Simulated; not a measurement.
# ZrS2 (1T monolayer): the gap up the ladder of methods, part 2 of 2

Wanted: a ladder of band gaps for ZrS2 (1T monolayer), cheapest first.

Density functionals, hybrids and G0W0, plane waves, PAW. Known limits of the many-body steps: not at the basis limit; coarse mesh for a sheet; no spin-orbit coupling.

So far. Step 5 (HSE06 on the 6×6×1 mesh): The gap stands +0.92 eV against LDA. Step 6 (PBE0 on the 6×6×1 mesh): The gap stands +1.61 eV against LDA.

In doubt: masses and optical values from hybrid runs of this build are listed as unsure (step 8), which bears on the screening that GW takes from such a start.

## Step 7: G0W0@LDA, 6×6×1 mesh, 854 empty bands, screening to 110 eV

Now the one-shot GW correction: screening in the RPA, then the self-energy of the levels asked for.

This step: G0W0 on LDA, plane waves, PAW.

File input.yaml:

```yaml
crystal:
  lattice:
    - [3.6110148621, 0.0, 0.0]
    - [-1.8055074311, 3.127230604, 0.0]
    - [0.0, 0.0, 28.9]
  atoms:
    - { symbol: Zr, position: [0.0, 0.0, 0.5] }
    - { symbol: S, position: [0.3333333333, 0.6666666667, 0.5497185751] }
    - { symbol: S, position: [0.6666666667, 0.3333333333, 0.4502814249] }
  periodic: [true, true, false]
kpoints:
  mp_grid: { grid: [6, 6, 1] }
hamiltonian:
  xc: lda
scf:
  occupations: { method: fixed }
  convergence: { dr2_threshold: 1.0e-10 }
gw:
  n_empty_bands: 854
  ecut_chi: 110.0
  qp_bands: [v2, c2]
  qp_kpoints: band_edges
  screening: { model: contour_deformation }
```

On the command line:

```sh
> dft run input.yaml --threads 3 --pin off --max-ram 92160MiB --backend cuda --events-out ev --progress --plain --runs-dir out --devices 1 --max-vram 13GiB
```

Numbers of over 12 decimals in the logs are rounded to 6 here.

The log of the run:

```text
GPUs: using 1 of 1 available (devices: 1).
[...]
GPU FFT provider: cuFFT
GPU libraries: cuBLAS 13.8.2, cuFFT 12.4.0, cuSOLVER 12.3.4
Crystal: 3 atoms, lattice volume = 326.353 Å³
Basis set: ecut = 420 eV, 6301 PW (Γ)
Bands: 16, of which v1, the nominal top of the filled ones, is band 12 counted from 1 (11 counted from 0)
Symmetry: 12 space group operations
[...]
k-points: 7 of 36
[...]
1    14     -4.1395   -11.0068    -5.0178   -16.8204  0.6910    -3.3018    -3.3436  root
[...]
5    11     -8.4146   -17.9519     2.2921   -15.1923  0.6658    -8.8924    -8.8820  root
     5    12     -7.6898   -17.8886     2.2179   -15.1508  0.6784    -8.2262    -8.2097  root
     5    13     -4.7113   -10.4540    -4.5056   -15.6925  0.7008    -3.9469    -3.9783  root
     5    14     -3.4618   -10.5844    -5.4274   -16.8270  0.6782    -2.6106    -2.6467  root
[key lines of the parts left out:]
SCF converged after 9 iterations
Free energy (F): -5821.115101 eV
Fermi energy:    -6.502182 eV
```

Elapsed: 43 s, on 1 × NVIDIA H100 80GB HBM3 (shared by 6 runs) with 3 threads of AMD EPYC 7R13 (Zen 3), shared host; peak memory 2.7 GiB; 66 s of CPU time.

Numbers from this step:

```
bands summed                                 : 866
plane waves in the screening matrix          : 823
G0W0 gap on the mesh                         : 2.172 eV
k of the valence top                         : 0, 0, 0
k of the conduction bottom                   : 0, -0.5, 0
starting gap on the mesh                     : 0.9784 eV
least direct G0W0 gap on the computed points : 2.894 eV
```

The gap on the mesh goes from 0.98 eV to 2.17 eV, a correction of +1.19 eV. Between the two edge states, bare exchange in place of the xc potential would open the gap by 6.81 eV, and correlation takes back 5.62 eV.

## Step 8: G0W0@HSE06, 6×6×1 mesh, 397 empty bands, screening to 66 eV

The same correction from a different start measures what one shot leaves open. Bands and cutoff are not those of the step before, so part of the change comes from them.

This step: G0W0 on HSE06, plane waves, PAW.

input.yaml: that of step 7 with these lines changed.

```diff
@@ -13,9 +13,8 @@
 hamiltonian:
-  xc: lda
+  xc: hse06
 scf:
   occupations: { method: fixed }
-  convergence: { dr2_threshold: 1.0e-10 }
 gw:
-  n_empty_bands: 854
-  ecut_chi: 110.0
+  n_empty_bands: 397
+  ecut_chi: 66.0
   qp_bands: [v2, c2]
```

The log of the run:

```text
GPUs: using 1 of 1 available (devices: 1).
[...]
GPU FFT provider: cuFFT
GPU libraries: cuBLAS 13.8.2, cuFFT 12.4.0, cuSOLVER 12.3.4
Crystal: 3 atoms, lattice volume = 326.353 Å³
Basis set: ecut = 420 eV, 6301 PW (Γ)
Bands: 16, of which v1, the nominal top of the filled ones, is band 12 counted from 1 (11 counted from 0)
Symmetry: 12 space group operations
[...]
k-points: 7 of 36
[...]
1    13     -4.4185    -9.8808    -4.0810   -14.6014  0.7678    -3.7693    -3.7790  root
     1    14     -3.5625   -10.4748    -4.4700   -15.5915  0.7544    -2.9037    -2.9159  root
[...]
5    11     -9.0720   -18.0601     2.2077   -15.7009  0.7380    -9.2242    -9.2235  root
     5    12     -8.2965   -17.9839     2.1345   -15.6703  0.7462    -8.4764    -8.4755  root
     5    13     -4.2049    -9.9264    -3.9918   -14.5400  0.7639    -3.5735    -3.5832  root
     5    14     -2.8020   -10.1925    -4.6971   -15.5071  0.7464    -2.1726    -2.1845  root
[key lines of the parts left out:]
Free energy (F): -5996.266950 eV
Fermi energy:    -6.983460 eV
```

It took 62 s on 1 × NVIDIA H100 80GB HBM3 (shared by 6 runs) with 3 threads; peak memory 2.1 GiB.

Numbers from this step:

- bands summed: 409
- plane waves in the screening matrix: 417
- G0W0 gap on the mesh: 2.662 eV
- k of the valence top: 0, 0, 0
- k of the conduction bottom: 0, -0.5, 0
- starting gap on the mesh: 1.903 eV
- least direct G0W0 gap on the computed points: 3.381 eV

Against the run with 6×6×1 mesh, 854 empty bands, screening to 110 eV on LDA, the gap moves by +0.49 eV, while the start moved by +0.92 eV.

## Step 9: The ladder

Times are wall times on 1 × NVIDIA H100 80GB HBM3 (shared by 6 runs) with 3 threads of AMD EPYC 7R13 (Zen 3), shared host, good to a factor of about two. G0W0 rows are gaps on the mesh, lowered by the amount that the mesh misses the start's edges, a rough step that assumes the same correction there, and left as they are where G0W0 moved an edge. Each GW time includes its own self-consistent start, and the row with a band path holds that path's cost.

```
     level   mesh  empty bands, cutoff  gap (eV)  least direct gap (eV)  time
       LDA  6×6×1                    -      0.98                   1.56  11 s
   LDA+SOC  9×9×1                    -      0.94                   1.52  13 s
    r2SCAN  9×9×1                    -      1.43                   2.01  12 s
     HSE06  6×6×1                    -      1.90                   2.58  22 s
      PBE0  6×6×1                    -      2.58                   3.26  18 s
  G0W0@LDA  6×6×1          854, 110 eV      2.17                      -  43 s
G0W0@HSE06  6×6×1           397, 66 eV      2.66                      -  62 s
```

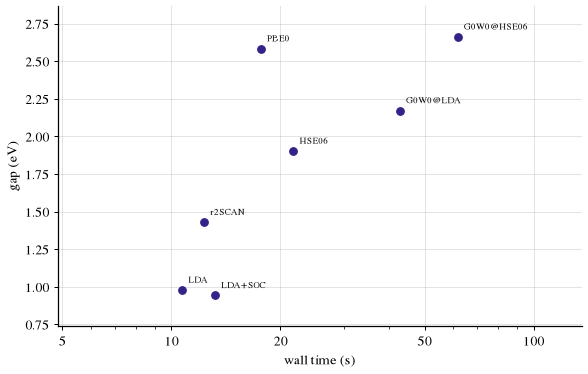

Gap against wall time for each level.

## Step 10: What came out

* LDA: 0.98 eV
* LDA+SOC: 0.94 eV
* r2SCAN: 1.43 eV
* HSE06: 1.90 eV
* PBE0: 2.58 eV
* G0W0@LDA: 2.17 eV (866 bands)
* G0W0@HSE06: 2.66 eV (409 bands)
* how G0W0 is read: gap on the mesh, lowered by the amount that the mesh misses the start's edges, a rough step that assumes the same correction there
* known limits: not at the basis limit; coarse mesh for a sheet; no spin-orbit coupling

**Reading.** No functional comes within 0.25 eV of G0W0@LDA. Of the functionals, HSE06 lies nearest G0W0@LDA (−0.27 eV). The G0W0 values span 0.49 eV over their starting points, which themselves span 0.92 eV; the highest and lowest are at different counts of bands, so the spread is not like for like. PBE0 lies 0.68 eV above HSE06, from the long-range exchange that HSE06 screens away. Spin-orbit coupling changes the LDA gap by −0.04 eV; only rows marked SOC hold it. The G0W0 rows differ in bands and cutoff, so their differences hold a basis part of either sign. Bands and cutoff are finite, so the gap is not at the basis limit. The miss can reach some tenths of an eV and take either sign; the mesh is an error of its own. The mesh in the plane is coarse for a sheet; gap and any exciton binding can still move on denser ones.

[Paths, hosts, dates, memory and timing lines, banners, echoed tables and standing remarks are left out of the program output.]

[Logs are printed without paths, hosts, clocks, repeated set-up lines and the standing remarks that a program may print on its own settings, such as how far it seeks lower states.]

[Runs of the session that timed out or met a known fault of the program may be left out.]

[Cells called generated may have been cut or substituted from an entry of the Crystallography Open Database or the Materials Project.]

[Hosts, paths, dates, database ids (printed as entryN), source tags and the programs' standing remarks are cut or masked in the printed files.]
